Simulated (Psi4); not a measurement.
# Single-point calculation, with input and output: AlNH$_{2}$Cl (part 1 of 2)

System: AlNH$_{2}$Cl, multiplicity 2.
Method: wB97X-D/def2-SVP, UKS (Psi4 1.11).

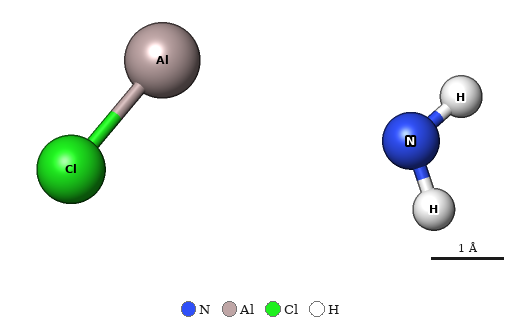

*The input geometry (ball-and-stick view, seen at a tilt). Sticks mark near contacts.*

Input (alclh2n.in)
```
memory 1600 mb

molecule mol {
  0 2
  N     -1.691774     1.365639    -1.769285
  Al     0.402600    -0.291600     1.049100
  Cl     1.907000    -1.649700     0.440800
  H     -2.435974     2.027239    -1.620785
  H     -1.558974     1.186639    -2.753185
  symmetry c1
}

set globals {
  basis     def2-SVP
  reference uks
}

set reference uhf
set stability_analysis follow
set max_attempts 5
energy("scf")
set reference uks
set stability_analysis none
set guess read
set guess_mix false

e, wfn = energy("wb97x-d", return_wfn=True)
```

Launched with:
```bash
psi4 -n 1 alclh2n.in alclh2n.out
```

The program's output
```
Psi4 1.11 release

   => Loading Basis Set <=

    Name: DEF2-SVP
    Role: ORBITAL
    Keyword: BASIS

         ---------------------------------------------------------
                                   SCF
                              UHF Reference
                        1 Threads,   1525 MiB Core
         ---------------------------------------------------------

  ==> Geometry <==

    Molecular point group: c1
    Full point group: C1

    Geometry (in Angstrom), charge = 0, multiplicity = 2:

       Center              X                  Y                   Z               Mass
    ------------   -----------------  -----------------  -----------------  -----------------
         N           -2.330900456413     1.919624537350    -1.955730325633    14.003074004430
         AL          -0.236526456413     0.262385537350     0.862654674367    26.981538530000
         CL           1.267873543587    -1.095714462650     0.254354674367    34.968852682000
         H           -3.075100456413     2.581224537350    -1.807230325633     1.007825032230
         H           -2.198100456413     1.740624537350    -2.939630325633     1.007825032230

  Running in c1 symmetry.

  Rotational constants: A =      0.45568  B =      0.05539  C =      0.04939 [cm^-1]
  Rotational constants: A =  13660.96011  B =   1660.68635  C =   1480.68747 [MHz]
  Nuclear repulsion =   93.632772518016182

  Charge       = 0
  Multiplicity = 2
  Electrons    = 39
  Nalpha       = 20
  Nbeta        = 19

  ==> Algorithm <==

  SCF Algorithm Type is DF.
  DIIS enabled.
  MOM disabled.
  Fractional occupation disabled.
  Guess Type is SAD.
  Energy threshold   = 1.00e-06
  Density threshold  = 1.00e-06
  Integral threshold = 1.00e-12

  ==> Primary Basis <==

  Basis Set: DEF2-SVP
    Blend: DEF2-SVP
    Number of shells: 28
    Number of basis functions: 60
    Number of Cartesian functions: 63
    Spherical Harmonics?: true
    Max angular momentum: 2

   => Loading Basis Set <=

    Name: (DEF2-SVP AUX)
    Role: JKFIT
    Keyword: DF_BASIS_SCF

  ==> Integral Setup <==

  DFHelper Memory: AOs need 0.010 GiB; user supplied 1.118 GiB.
  SCF_SUBTYPE=INCORE selected. In-core MEM_DF algorithm will be used.
  Using in-core AOs.

  ==> MemDFJK: Density-Fitted J/K Matrices <==

    J tasked:                   Yes
    K tasked:                   Yes
    wK tasked:                   No
    Memory [MiB]:              1144
    Algorithm:                 Core
    Schwarz Cutoff:           1E-12
    Mask sparsity (%):      15.7222
    Fitting Condition:        1E-10

   => Auxiliary Basis Set <=

  Basis Set: (DEF2-SVP AUX)
    Blend: DEF2-UNIVERSAL-JKFIT
    Number of shells: 113
    Number of basis functions: 369
    Number of Cartesian functions: 443
    Spherical Harmonics?: true
    Max angular momentum: 4

  Minimum eigenvalue in the overlap matrix is 3.7519114112E-02.
  Reciprocal condition number of the overlap matrix is 9.7685969894E-03.
    Using symmetric orthogonalization.

  ==> Pre-Iterations <==

  SCF Guess: Superposition of Atomic Densities via on-the-fly atomic UHF (no occupation information).

   -------------------------
    Irrep   Nso     Nmo
   -------------------------
     A         60      60
   -------------------------
    Total      60      60
   -------------------------

  ==> Iterations <==

                           Total Energy        Delta E     RMS |[F,P]|

   @DF-UHF iter SAD:  -755.55312600697437   -7.55553e+02   0.00000e+00
   @DF-UHF iter   1:  -756.34417810830439   -7.91052e-01   1.03495e-02 ADIIS/DIIS
   @DF-UHF iter   2:  -754.52011099642357    1.82407e+00   2.35133e-02 ADIIS/DIIS
   @DF-UHF iter   3:  -756.53945391953926   -2.01934e+00   2.81917e-03 ADIIS/DIIS
   @DF-UHF iter   4:  -756.57278654536287   -3.33326e-02   8.71925e-04 ADIIS/DIIS
   @DF-UHF iter   5:  -756.58271318814502   -9.92664e-03   6.58055e-04 ADIIS/DIIS
   @DF-UHF iter   6:  -756.59133255314873   -8.61937e-03   8.88477e-04 ADIIS/DIIS
   @DF-UHF iter   7:  -756.58050231318077    1.08302e-02   6.68497e-04 ADIIS/DIIS
   @DF-UHF iter   8:  -756.57767609284679    2.82622e-03   5.71323e-04 ADIIS/DIIS
   @DF-UHF iter   9:  -756.57786583589279   -1.89743e-04   1.06454e-04 ADIIS/DIIS
   @DF-UHF iter  10:  -756.57793021728344   -6.43814e-05   5.35072e-05 DIIS
   @DF-UHF iter  11:  -756.57797194734269   -4.17301e-05   4.69907e-05 DIIS
   @DF-UHF iter  12:  -756.57798830562592   -1.63583e-05   4.97625e-05 DIIS
   @DF-UHF iter  13:  -756.57788256640265    1.05739e-04   5.53335e-05 DIIS
   @DF-UHF iter  14:  -756.57787303096200    9.53544e-06   1.82791e-05 DIIS
   @DF-UHF iter  15:  -756.57787239563618    6.35326e-07   8.66210e-06 DIIS
   @DF-UHF iter  16:  -756.57787317484315   -7.79207e-07   9.42923e-06 DIIS
   @DF-UHF iter  17:  -756.57787087645931    2.29838e-06   6.74448e-06 DIIS
   @DF-UHF iter  18:  -756.57787069287883    1.83580e-07   8.12188e-07 DIIS
  Energy and wave function converged.

    Negative totally symmetric eigenvalue detected: -0.099760
    Wavefunction unstable!
    Lowest UHF->UHF stability eigenvalues:
       A -0.099760

    Rotating orbitals by 0.5 * pi / 2 radians along unstable eigenvector.
    Running SCF again with the rotated orbitals.
   @DF-UHF iter  19:  -756.43860380932904   -7.56439e+02   7.32562e-03 ADIIS/DIIS
   @DF-UHF iter  20:  -756.62544839242378   -1.86845e-01   4.79351e-03 ADIIS/DIIS
   @DF-UHF iter  21:  -756.67490412011091   -4.94557e-02   9.31021e-04 ADIIS/DIIS
   @DF-UHF iter  22:  -756.68287122777167   -7.96711e-03   5.10952e-04 ADIIS/DIIS
   @DF-UHF iter  23:  -756.68532807168299   -2.45684e-03   3.60107e-04 ADIIS/DIIS
   @DF-UHF iter  24:  -756.68775257340451   -2.42450e-03   2.80179e-04 ADIIS/DIIS
   @DF-UHF iter  25:  -756.68980674347438   -2.05417e-03   2.11608e-04 ADIIS/DIIS
   @DF-UHF iter  26:  -756.69203476223504   -2.22802e-03   1.22318e-04 ADIIS/DIIS
   @DF-UHF iter  27:  -756.69253001167885   -4.95249e-04   9.13609e-05 DIIS
   @DF-UHF iter  28:  -756.69297749571172   -4.47484e-04   7.94493e-05 DIIS
   @DF-UHF iter  29:  -756.69325594550355   -2.78450e-04   7.66212e-05 DIIS
   @DF-UHF iter  30:  -756.69350435037529   -2.48405e-04   7.56571e-05 DIIS
   @DF-UHF iter  31:  -756.69401571325125   -5.11363e-04   7.38569e-05 DIIS
   @DF-UHF iter  32:  -756.69510110735155   -1.08539e-03   7.22125e-05 DIIS
   @DF-UHF iter  33:  -756.69449067539006    6.10432e-04   7.21594e-05 DIIS
   @DF-UHF iter  34:  -756.69590566305737   -1.41499e-03   4.60596e-04 ADIIS/DIIS
   @DF-UHF iter  35:  -756.69585670428705    4.89588e-05   4.71086e-04 ADIIS/DIIS
   @DF-UHF iter  36:  -756.69600876463937   -1.52060e-04   4.36221e-04 ADIIS/DIIS
   @DF-UHF iter  37:  -756.69580868364415    2.00081e-04   4.77233e-04 ADIIS/DIIS
   @DF-UHF iter  38:  -756.69618367459418   -3.74991e-04   4.21943e-04 ADIIS/DIIS
   @DF-UHF iter  39:  -756.69596022081942    2.23454e-04   4.67184e-04 ADIIS/DIIS
   @DF-UHF iter  40:  -756.69612480196088   -1.64581e-04   4.36508e-04 ADIIS/DIIS
   @DF-UHF iter  41:  -756.69657640244770   -4.51600e-04   3.32850e-04 ADIIS/DIIS
   @DF-UHF iter  42:  -756.69711182477408   -5.35422e-04   4.28004e-05 DIIS
   @DF-UHF iter  43:  -756.69716749818338   -5.56734e-05   1.14249e-04 ADIIS/DIIS
   @DF-UHF iter  44:  -756.69724622402907   -7.87258e-05   3.26626e-06 DIIS
   @DF-UHF iter  45:  -756.69724652933769   -3.05309e-07   1.75701e-06 DIIS
   @DF-UHF iter  46:  -756.69724657911559   -4.97779e-08   4.83428e-07 DIIS
    Wavefunction stable under totally symmetric rotations.
    Lowest totally symmetric eigenvalue: 0.008569
    Lowest UHF->UHF stability eigenvalues:
       A 0.008569

    Stability analysis over.

  ==> Post-Iterations <==

   @Spin Contamination Metric:   1.009079917E+00
   @S^2 Expected:                7.500000000E-01
   @S^2 Observed:                1.759079917E+00
   @S   Expected:                5.000000000E-01
   @S   Observed:                5.000000000E-01

    Orbital Energies [Eh]
    ---------------------

    Alpha Occupied:

       1A   -104.758061     2A    -58.507943     3A    -15.571904
       4A    -10.521700     5A     -7.997691     6A     -7.994450
       7A     -7.993307     8A     -4.942666     9A     -3.260959
      10A     -3.255730    11A     -3.254174    12A     -1.057600
      13A     -1.044758    14A     -0.658252    15A     -0.554530
      16A     -0.465420    17A     -0.458201    18A     -0.445455
      19A     -0.398551    20A     -0.223563

    Alpha Virtual:

      21A      0.034903    22A      0.121768    23A      0.129406
      24A      0.170963    25A      0.213536    26A      0.251732
      27A      0.419061    28A      0.450736    29A      0.465286
      30A      0.545574    31A      0.556390    32A      0.556800
      33A      0.561017    34A      0.676810    35A      0.747089
      36A      0.820000    37A      0.842886    38A      1.008675
      39A      1.050136    40A      1.068685    41A      1.069167
      42A      1.076759    43A      1.080163    44A      1.106455
      45A      1.112563    46A      1.196314    47A      1.250666
      48A      1.258639    49A      1.532425    50A      1.611534
      51A      1.643168    52A      1.768196    53A      1.918907
      54A      2.434551    55A      2.452836    56A      2.823774
      57A      2.950775    58A      3.065801    59A      3.479492
      60A      3.670392

    Beta Occupied:

       1A   -104.756087     2A    -58.496850     3A    -15.605070
       4A    -10.519550     5A     -7.992746     6A     -7.992177
       7A     -7.990735     8A     -4.922208     9A     -3.246219
      10A     -3.242529    11A     -3.234775    12A     -1.164680
      13A     -1.041419    14A     -0.682382    15A     -0.528549
      16A     -0.509664    17A     -0.503547    18A     -0.444544
      19A     -0.437175

    Beta Virtual:

      20A     -0.007092    21A      0.094759    22A      0.119872
      23A      0.168408    24A      0.175401    25A      0.244204
      26A      0.260545    27A      0.484712    28A      0.504229
      29A      0.510165    30A      0.607420    31A      0.635905
      32A      0.636616    33A      0.639362    34A      0.718743
      35A      0.747980    36A      0.795023    37A      0.851188
      38A      0.902187    39A      0.975837    40A      1.027301
      41A      1.061119    42A      1.074497    43A      1.074749
      44A      1.121994    45A      1.124228    46A      1.217876
      47A      1.262167    48A      1.266127    49A      1.490628
      50A      1.621673    51A      1.631212    52A      1.727260
      53A      1.922102    54A      2.372994    55A      2.424557
      56A      2.741001    57A      2.869476    58A      3.037781
      59A      3.445354    60A      3.655134

    Final Occupation by Irrep:
              A
    DOCC [    19 ]
    SOCC [     1 ]
    NA   [    20 ]
    NB   [    19 ]

  @DF-UHF Final Energy:  -756.69724657911559

   => Energetics <=

    Nuclear Repulsion Energy =             93.6327725180161821
    One-Electron Energy =               -1233.9841172422525233
    Two-Electron Energy =                 383.6540981451205994
    Total Energy =                       -756.6972465791156992

  UHF NO Occupations:
  HONO-2 :   18  A 1.9974239
  HONO-1 :   19  A 1.0354644
  HONO-0 :   20  A 1.0000000
  LUNO+0 :   21  A 0.9645356
  LUNO+1 :   22  A 0.0025761
  LUNO+2 :   23  A 0.0008918
  LUNO+3 :   24  A 0.0007090

Computation Completed

Properties will be evaluated at   0.000000,   0.000000,   0.000000 [a0]

Properties computed using the SCF density matrix

 Multipole Moments:

 ------------------------------------------------------------------------------------
     Multipole            Electronic (a.u.)      Nuclear  (a.u.)        Total (a.u.)
 ------------------------------------------------------------------------------------
```

Timing: the Psi4 run behind this (5 atoms in its input) needed 5.4 s (wall time) on one thread of Intel Xeon 6975P-C (Granite Rapids). The host was shared with other jobs.
